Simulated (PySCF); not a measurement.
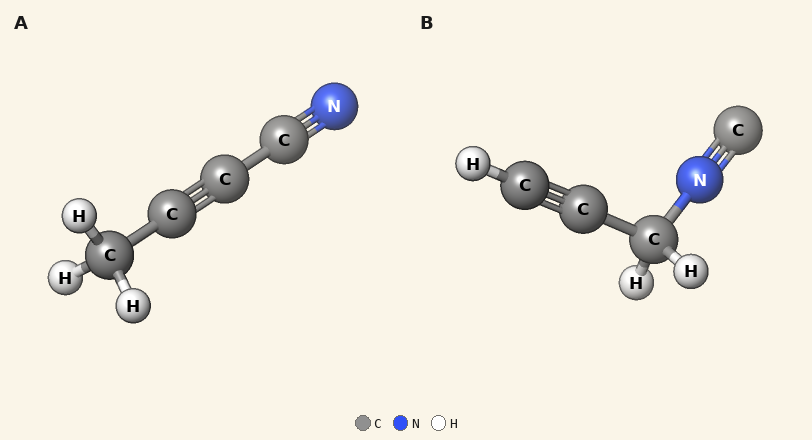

2 stationary structures of one formula. Geometries: PBE0-D3(BJ)/def2-SVP. Electronic energies: PBE0-D3(BJ)/def2-SVP (PySCF 2.14.0), without zero-point energy. No frequency run is at hand to confirm each as a minimum.

Which is lowest in energy, and by how much?

A is lowest; B lies 34.0 kcal/mol above it (Cs). A is `CC#CC#N`, B is `[C-]#[N+]CC#C`.

Of two timed runs behind this (PBE0-D3(BJ)/def2-SVP geometry optimisation; inputs of 8 atoms), the shorter took 5.9 s of wall time and the longer 13 s, on one thread (processor not recorded).
